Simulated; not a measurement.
# Band structure of TiSe₂

Two layers of TiSe₂, a = 3.484 Å in the plane. The plot shows bands computed with PBE (a plane-wave cutoff of 420 eV and 9 × 9 × 1 k-points). Zero is the Fermi level.

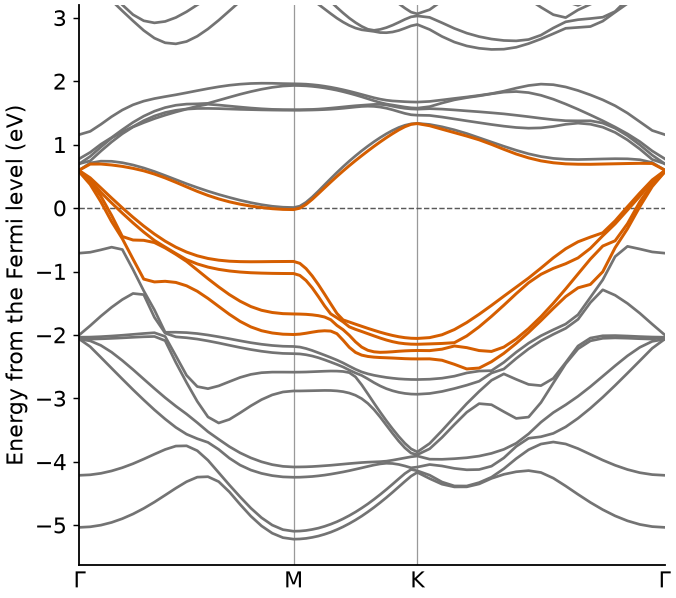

Five bands cross the Fermi level on these lines, so there is no gap. The lowest of them runs from −2.54 eV between K and Γ (about 20 % of the way from K) to 0.57 eV at Γ. Another, higher up, runs from −2.27 eV between K and M (about 30 % of the way from K) to 0.57 eV at Γ. The run leaves out spin–orbit coupling, which splits some of these bands by up to a few tenths of an eV.

Cost of the run (SCF and bands, PBE+D3(BJ), TiSe2, 6 atoms, k-mesh 9×9×1, cutoff 420 eV): 29 s of wall time on 4 threads of Intel Xeon Platinum 8175M at 2.50GHz (Skylake/Cascade Lake), shared host.
